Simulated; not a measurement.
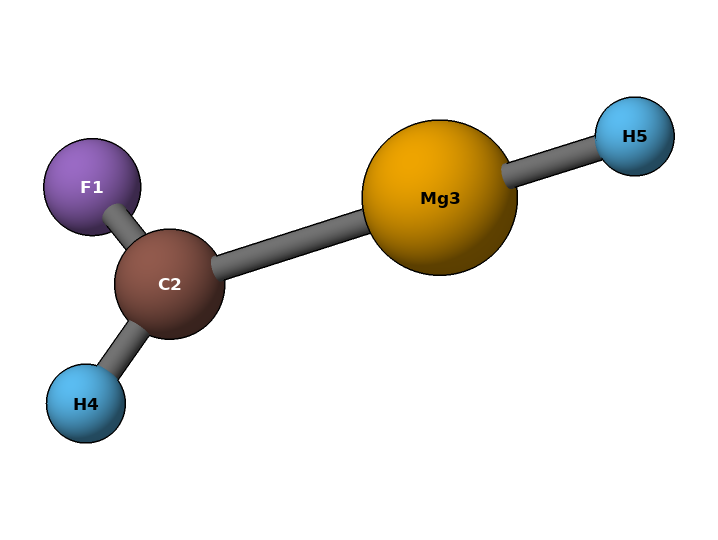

The questions are on Mulliken charges. State: charge +1, singlet. The computed structure is the end point of a PBE0-D4/def2-TZVP optimisation. No frequency run is at hand to confirm it as a minimum. Properties computed with RKS PBE0-D4/def2-TZVP.

**Which atom carries the highest charge (most positive or least negative)?**

Mg3 (0.58 e).

**And the lowest?**

H5 (0.01 e).

List the Mulliken charges.

```
atom  value (e)
  F1       0.04
  C2       0.15
 Mg3       0.58
  H4       0.22
  H5       0.01
```

Mulliken values depend strongly on the basis set and can even reverse the polarity of a bond.

The PBE0-D4/def2-TZVP run behind this (5 atoms in its input) took 13 s of wall time on 2 threads of Intel Xeon Platinum 8259CL. The host was shared, and the program was a development build.
